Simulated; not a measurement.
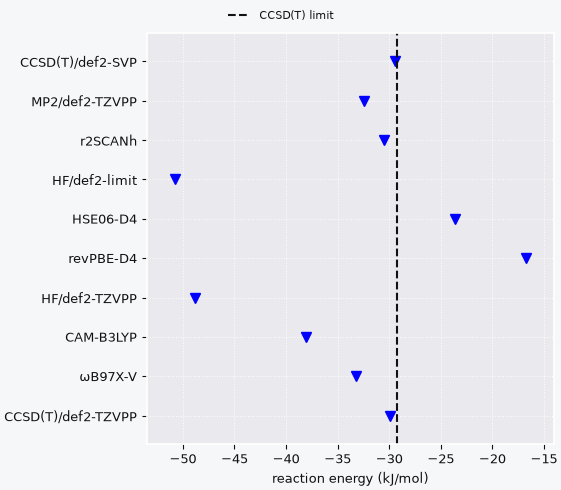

Electronic reaction energy of GePH₅O₂ (O[P](O)[GeH3]) + NH₃ (N) → PNH₄O₂ (NP(O)O) + GeH₄ ([GeH4]) (SMILES in brackets) at several levels (functionals in def2-TZVPP unless a basis is named), isolated molecules at PBE0-D4 triple-zeta geometries, minima by their frequencies, no zero-point or thermal terms. The line is frozen-core CCSD(T) at the basis limit (MP2 extrapolated from triple and quadruple zeta, plus CCSD(T) less MP2 in a smaller set). No dispersion term is added to r2SCANh and CAM-B3LYP. The distance of CCSD(T)/def2-SVP, MP2/def2-TZVPP and CCSD(T)/def2-TZVPP to the limit includes basis error.

Q: What do zero-point energy and temperature add?

A: Zero-point change −5.8 kJ/mol; at 298.15 K and 1 bar the CCSD(T) limit plus thermal terms gives an enthalpy of reaction of −37.2 and a free energy of −34.1 kJ/mol (harmonic PBE0-D4 modes, ideal gas).

Q: What range do the values span, the line included?

A: From −50.8 kJ/mol (HF/def2-limit) to −16.8 kJ/mol (revPBE-D4).

Note: no scalar relativity up to krypton; outer-core shells are correlated without core-valence functions, which makes the correlated values less sure.
